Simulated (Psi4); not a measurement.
**BNH4 (SMILES BN) at HF/def2-SVP (Cholesky decomposition, cholesky tolerance 0.001, sweep point 6)**

Aim: the vertical singlet–triplet gap of BNH4 at HF/def2-SVP (Cholesky decomposition, cholesky tolerance 0.001, sweep point 6), from 2 runs. 

The calculation is run with Psi4 1.11.

2 further runs of the same task are left out: 2 set aside as unsound or not needed.

## Step 1: The structure to begin with

BNH4: 6 atoms, total charge 0, spin state singlet. SMILES: `BN`. Geometry: relaxed at PBE0-D4/def2-TZVP.

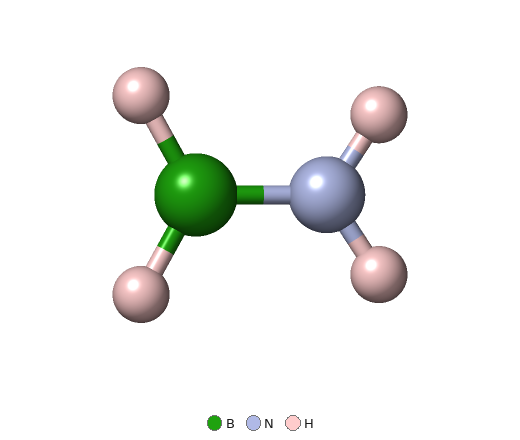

Viewed from a chosen angle; boron green, nitrogen light blue, hydrogen pink.

## Step 2: The energy at HF/def2-SVP (Cholesky decomposition, cholesky tolerance 0.001, sweep point 6)

run.py reads:

```python
import psi4

psi4.set_memory('1600 MB')
psi4.set_num_threads(1)
psi4.core.set_output_file('output.dat', False)

mol = psi4.geometry("""
0 1
B     -0.24226289    -1.28425787    -0.04837699
N      0.27608899     1.28010048     0.02040904
H      0.42670016    -2.58514534     1.67713194
H     -1.34548500    -2.13293388    -1.83152256
H     -0.22979070     2.48253321    -1.36211459
H      1.19430691     2.11913888     1.45754576
units bohr
symmetry c1
""")

psi4.set_options({
    'basis': 'def2-SVP',
    'reference': 'rhf',
    'puream': True,
    'scf_type': 'cd',
    'cholesky_tolerance': 0.001,
})

energy_value, wavefunction = psi4.energy("hf", molecule=mol, return_wfn=True)
print('E =', round(energy_value, 9))
```

Launch:

```
$ python run.py
```

output.dat:

```text
=> Loading Basis Set <=

    Name: DEF2-SVP
    Role: ORBITAL
    Keyword: BASIS

         ---------------------------------------------------------
                                   SCF
                              RHF Reference
                        1 Threads,   1525 MiB Core
         ---------------------------------------------------------

  ==> Geometry <==

    Molecular point group: c1
    Full point group: C1

    Geometry (in Bohr), charge = 0, multiplicity = 1:

       Center              X                  Y                   Z               Mass
    ------------   -----------------  -----------------  -----------------  -----------------
         B           -0.285130655605    -1.410592988249    -0.037833265074    11.009305360000
         N            0.233221224395     1.153765361751     0.030952764926    14.003074004430
         H            0.383832394395    -2.711480458249     1.687675664926     1.007825032230
         H           -1.388352765605    -2.259268998249    -1.820978835074     1.007825032230
         H           -0.272658465605     2.356198091751    -1.351570865074     1.007825032230
         H            1.151439144395     1.992803761751     1.468089484926     1.007825032230

  Running in c1 symmetry.

  Rotational constants: A =      4.63645  B =      0.92433  C =      0.77069 [cm^-1]
  Rotational constants: A = 138997.27358  B =  27710.84608  C =  23104.64580 [MHz]
  Nuclear repulsion =   32.316093054913715

  Charge       = 0
  Multiplicity = 1
  Electrons    = 16
  Nalpha       = 8
  Nbeta        = 8

  ==> Algorithm <==

  SCF Algorithm Type is CD.
  DIIS enabled.
  MOM disabled.
  Fractional occupation disabled.
  Guess Type is SAD.
  Energy threshold   = 1.00e-06
  Density threshold  = 1.00e-06
  Integral threshold = 1.00e-12

  ==> Primary Basis <==

  Basis Set: DEF2-SVP
    Blend: DEF2-SVP
    Number of shells: 24
    Number of basis functions: 48
    Number of Cartesian functions: 50
    Spherical Harmonics?: true
    Max angular momentum: 2

  ==> Integral Setup <==

  ==> CDJK: Cholesky-decomposed J/K Matrices <==

    J tasked:                     Yes
    K tasked:                     Yes
    wK tasked:                     No
    Integrals threads:              1
    Memory [MiB]:                1144
    Algorithm:                   Core
    Integral Cache:              NONE
    Schwarz Cutoff:             1E-12
    Cholesky tolerance:      1.00E-03
    No. Cholesky vectors:         149

  Minimum eigenvalue in the overlap matrix is 1.6155327965E-02.
  Reciprocal condition number of the overlap matrix is 3.2268612546E-03.
    Using symmetric orthogonalization.

  ==> Pre-Iterations <==

  SCF Guess: Superposition of Atomic Densities via on-the-fly atomic UHF (no occupation information).

   -------------------------
    Irrep   Nso     Nmo
   -------------------------
     A         48      48
   -------------------------
    Total      48      48
   -------------------------

  ==> Iterations <==

                        Total Energy        Delta E     RMS |[F,P]|

   @RHF iter SAD:   -80.67613128140783   -8.06761e+01   0.00000e+00
   @RHF iter   1:   -81.36947125126753   -6.93340e-01   7.43889e-03 DIIS/ADIIS
   @RHF iter   2:   -81.42095020886683   -5.14790e-02   3.67137e-03 DIIS/ADIIS
   @RHF iter   3:   -81.43411490641529   -1.31647e-02   6.04503e-04 DIIS/ADIIS
   @RHF iter   4:   -81.43468802643066   -5.73120e-04   1.29133e-04 DIIS/ADIIS
   @RHF iter   5:   -81.43471604708856   -2.80207e-05   2.15153e-05 DIIS
   @RHF iter   6:   -81.43471736909503   -1.32201e-06   5.24683e-06 DIIS
   @RHF iter   7:   -81.43471745999457   -9.08995e-08   1.16948e-06 DIIS
   @RHF iter   8:   -81.43471746518127   -5.18669e-09   2.34736e-07 DIIS
  Energy and wave function converged.

  ==> Post-Iterations <==

    Orbital Energies [Eh]
    ---------------------

    Doubly Occupied:

       1A    -15.557710     2A     -7.589277     3A     -1.145117
       4A     -0.712112     5A     -0.683533     6A     -0.550168
       7A     -0.459687     8A     -0.439341

    Virtual:

       9A      0.152944    10A      0.181812    11A      0.241848
      12A      0.287031    13A      0.305272    14A      0.342909
      15A      0.365470    16A      0.451102    17A      0.525423
      18A      0.752638    19A      0.808323    20A      0.818421
      21A      0.898821    22A      1.021286    23A      1.046307
      24A      1.046756    25A      1.132286    26A      1.172081
      27A      1.284453    28A      1.297459    29A      1.525900
      30A      1.594766    31A      1.633348    32A      1.782507
      33A      1.963436    34A      1.992410    35A      2.066593
      36A      2.148964    37A      2.171967    38A      2.177459
      39A      2.461337    40A      2.533657    41A      2.583417
      42A      2.930343    43A      2.957378    44A      2.973887
      45A      3.012689    46A      3.313834    47A      3.556679
      48A      3.817288

    Final Occupation by Irrep:
              A
    DOCC [     8 ]
    NA   [     8 ]
    NB   [     8 ]

  @RHF Final Energy:   -81.43471746518127

   => Energetics <=

    Nuclear Repulsion Energy =             32.3160930549137149
    One-Electron Energy =                -173.2277306668075312
    Two-Electron Energy =                  59.4769201467125512
    Total Energy =                        -81.4347174651812509

Computation Completed

Properties will be evaluated at   0.000000,   0.000000,   0.000000 [a0]

Properties computed using the SCF density matrix

 Multipole Moments:

 ------------------------------------------------------------------------------------
     Multipole            Electronic (a.u.)      Nuclear  (a.u.)        Total (a.u.)
 ------------------------------------------------------------------------------------

 L = 1.  Multiply by 2.5417464519 to convert [e a0] to [Debye]
 Dipole X            :          0.0678678            0.0811556            0.1490234
 Dipole Y            :          0.3373640            0.4016450            0.7390090
 Dipole Z            :          0.0091518            0.0107185            0.0198703
 Magnitude           :                                                    0.7541466

 ------------------------------------------------------------------------------------

	total time  =          1 seconds =       0.02 minutes
```

Standard output:

```text
E = -81.434717465
```

Run time: 1.3 s. Hardware: 1 thread of Intel Xeon 6975P-C (Granite Rapids), shared host; peak memory 0.18 GiB.

## Step 3: The triplet at the same level

job.py reads:

```python
import psi4

psi4.set_memory(1600000000)
psi4.set_num_threads(1)
psi4.core.set_output_file('output.dat', False)

m = psi4.geometry("""
0 3
B     -0.24226289    -1.28425787    -0.04837699
N      0.27608899     1.28010048     0.02040904
H      0.42670016    -2.58514534     1.67713194
H     -1.34548500    -2.13293388    -1.83152256
H     -0.22979070     2.48253321    -1.36211459
H      1.19430691     2.11913888     1.45754576
units bohr
symmetry c1
""")

options = {'basis': 'def2-SVP', 'reference': 'uhf', 'puream': True, 'scf_type': 'cd', 'cholesky_tolerance': 0.001, 'maxiter': 150}
psi4.set_options(options)

energy_value = psi4.energy('hf')
print(f'total energy {energy_value:.8f} hartree = {energy_value * 27.211386:.5f} eV')
```

Launch:

```
$ python job.py
```

output.dat:

```text
=> Loading Basis Set <=

    Name: DEF2-SVP
    Role: ORBITAL
    Keyword: BASIS

         ---------------------------------------------------------
                                   SCF
                              UHF Reference
                        1 Threads,   1525 MiB Core
         ---------------------------------------------------------

  ==> Geometry <==

    Molecular point group: c1
    Full point group: C1

    Geometry (in Bohr), charge = 0, multiplicity = 3:

       Center              X                  Y                   Z               Mass
    ------------   -----------------  -----------------  -----------------  -----------------
         B           -0.285130655605    -1.410592988249    -0.037833265074    11.009305360000
         N            0.233221224395     1.153765361751     0.030952764926    14.003074004430
         H            0.383832394395    -2.711480458249     1.687675664926     1.007825032230
         H           -1.388352765605    -2.259268998249    -1.820978835074     1.007825032230
         H           -0.272658465605     2.356198091751    -1.351570865074     1.007825032230
         H            1.151439144395     1.992803761751     1.468089484926     1.007825032230

  Running in c1 symmetry.

  Rotational constants: A =      4.63645  B =      0.92433  C =      0.77069 [cm^-1]
  Rotational constants: A = 138997.27358  B =  27710.84608  C =  23104.64580 [MHz]
  Nuclear repulsion =   32.316093054913715

  Charge       = 0
  Multiplicity = 3
  Electrons    = 16
  Nalpha       = 9
  Nbeta        = 7

  ==> Algorithm <==

  SCF Algorithm Type is CD.
  DIIS enabled.
  MOM disabled.
  Fractional occupation disabled.
  Guess Type is SAD.
  Energy threshold   = 1.00e-06
  Density threshold  = 1.00e-06
  Integral threshold = 1.00e-12

  ==> Primary Basis <==

  Basis Set: DEF2-SVP
    Blend: DEF2-SVP
    Number of shells: 24
    Number of basis functions: 48
    Number of Cartesian functions: 50
    Spherical Harmonics?: true
    Max angular momentum: 2

  ==> Integral Setup <==

  ==> CDJK: Cholesky-decomposed J/K Matrices <==

    J tasked:                     Yes
    K tasked:                     Yes
    wK tasked:                     No
    Integrals threads:              1
    Memory [MiB]:                1144
    Algorithm:                   Core
    Integral Cache:              NONE
    Schwarz Cutoff:             1E-12
    Cholesky tolerance:      1.00E-03
    No. Cholesky vectors:         149

  Minimum eigenvalue in the overlap matrix is 1.6155327965E-02.
  Reciprocal condition number of the overlap matrix is 3.2268612546E-03.
    Using symmetric orthogonalization.

  ==> Pre-Iterations <==

  SCF Guess: Superposition of Atomic Densities via on-the-fly atomic UHF (no occupation information).

   -------------------------
    Irrep   Nso     Nmo
   -------------------------
     A         48      48
   -------------------------
    Total      48      48
   -------------------------

  ==> Iterations <==

                        Total Energy        Delta E     RMS |[F,P]|

   @UHF iter SAD:   -80.67613128140783   -8.06761e+01   0.00000e+00
   @UHF iter   1:   -81.07142301044587   -3.95292e-01   8.51747e-03 ADIIS/DIIS
   @UHF iter   2:   -81.14635271035309   -7.49297e-02   4.09017e-03 ADIIS/DIIS
   @UHF iter   3:   -81.16482341275432   -1.84707e-02   9.14713e-04 ADIIS/DIIS
   @UHF iter   4:   -81.16712246531600   -2.29905e-03   3.02452e-04 ADIIS/DIIS
   @UHF iter   5:   -81.16749034407864   -3.67879e-04   1.21049e-04 ADIIS/DIIS
   @UHF iter   6:   -81.16756376523321   -7.34212e-05   3.07847e-05 DIIS
   @UHF iter   7:   -81.16756846225135   -4.69702e-06   1.11402e-05 DIIS
   @UHF iter   8:   -81.16756908811206   -6.25861e-07   4.09651e-06 DIIS
   @UHF iter   9:   -81.16756917977645   -9.16644e-08   1.26584e-06 DIIS
   @UHF iter  10:   -81.16756918758837   -7.81192e-09   3.55649e-07 DIIS
  Energy and wave function converged.

  ==> Post-Iterations <==

   @Spin Contamination Metric:   2.035455953E-02
   @S^2 Expected:                2.000000000E+00
   @S^2 Observed:                2.020354560E+00
   @S   Expected:                1.000000000E+00
   @S   Observed:                1.000000000E+00

    Orbital Energies [Eh]
    ---------------------

    Alpha Occupied:

       1A    -15.518640     2A     -7.592100     3A     -1.133874
       4A     -0.775399     5A     -0.686387     6A     -0.597044
       7A     -0.574103     8A     -0.470697     9A     -0.180049

    Alpha Virtual:

      10A      0.183790    11A      0.238057    12A      0.243973
      13A      0.298649    14A      0.313857    15A      0.327634
      16A      0.410191    17A      0.463286    18A      0.740865
      19A      0.781384    20A      0.789535    21A      0.825445
      22A      0.995535    23A      1.050278    24A      1.055698
      25A      1.080759    26A      1.146936    27A      1.262662
      28A      1.274507    29A      1.527503    30A      1.533686
      31A      1.533959    32A      1.737690    33A      1.880181
      34A      1.977435    35A      2.055131    36A      2.064159
      37A      2.131647    38A      2.184567    39A      2.374195
      40A      2.535804    41A      2.564026    42A      2.848173
      43A      2.939187    44A      2.973914    45A      2.990157
      46A      3.333237    47A      3.568736    48A      3.827492

    Beta Occupied:

       1A    -15.510741     2A     -7.578033     3A     -1.106109
       4A     -0.659100     5A     -0.643098     6A     -0.493706
       7A     -0.389057

    Beta Virtual:

       8A     -0.092224     9A      0.190458    10A      0.190997
      11A      0.251762    12A      0.289470    13A      0.322571
      14A      0.344805    15A      0.362771    16A      0.471060
      17A      0.562202    18A      0.769148    19A      0.824585
      20A      0.830358    21A      0.901717    22A      1.035307
      23A      1.068297    24A      1.088960    25A      1.152383
      26A      1.196970    27A      1.294968    28A      1.319728
      29A      1.548977    30A      1.599558    31A      1.601312
      32A      1.777751    33A      1.942976    34A      1.993477
      35A      2.073524    36A      2.118028    37A      2.159157
      38A      2.190259    39A      2.415593    40A      2.553763
      41A      2.584567    42A      2.889991    43A      2.979672
      44A      2.997955    45A      3.008425    46A      3.342041
      47A      3.579738    48A      3.835920

    Final Occupation by Irrep:
              A
    DOCC [     7 ]
    SOCC [     2 ]
    NA   [     9 ]
    NB   [     7 ]

  @UHF Final Energy:   -81.16756918758837

   => Energetics <=

    Nuclear Repulsion Energy =             32.3160930549137149
    One-Electron Energy =                -173.0591930213103353
    Two-Electron Energy =                  59.5755307788082433
    Total Energy =                        -81.1675691875883700

  UHF NO Occupations:
  HONO-2 :    7  A 1.9919672
  HONO-1 :    8  A 1.0000000
  HONO-0 :    9  A 1.0000000
  LUNO+0 :   10  A 0.0080328
  LUNO+1 :   11  A 0.0014248
  LUNO+2 :   12  A 0.0004620
  LUNO+3 :   13  A 0.0001879

Computation Completed

Properties will be evaluated at   0.000000,   0.000000,   0.000000 [a0]

Properties computed using the SCF density matrix

 Multipole Moments:

 ------------------------------------------------------------------------------------
     Multipole            Electronic (a.u.)      Nuclear  (a.u.)        Total (a.u.)
 ------------------------------------------------------------------------------------

 L = 1.  Multiply by 2.5417464519 to convert [e a0] to [Debye]
 Dipole X            :         -0.0243694            0.0811556            0.0567862
 Dipole Y            :         -0.1168613            0.4016450            0.2847837
 Dipole Z            :         -0.0020354            0.0107185            0.0086831
 Magnitude           :                                                    0.2905199

 ------------------------------------------------------------------------------------

	total time  =          0 seconds =       0.00 minutes
```

Standard output:

```text
total energy -81.16756919 hartree = -2208.68206 eV
```

Wall time 1.4 s (1 thread of Intel Xeon 6975P-C (Granite Rapids), shared host); peak memory 0.19 GiB.

## Step 4: Summary of results

At HF/def2-SVP (Cholesky decomposition, cholesky tolerance 0.001, sweep point 6):

| quantity | value |
| --- | --- |
| singlet: total energy | -81.43472 Eh |
| singlet: dipole moment | 1.92 D |
| singlet: HOMO energy | -11.96 eV |
| singlet: LUMO energy | 4.16 eV |
| singlet: HOMO–LUMO gap | 16.12 eV |
| triplet: total energy | -81.16757 Eh |
| triplet: dipole moment | 0.74 D |
| triplet: HOMO energy (highest over α and β) | -4.90 eV |
| triplet: LUMO energy (lowest over α and β) | -2.51 eV |
| triplet: ⟨S²⟩ | 2.020 |
| vertical energy of the triplet above the singlet | 7.269 eV |

What this shows: At this shape the triplet lies 7.27 eV (701 kJ/mol) above the singlet.
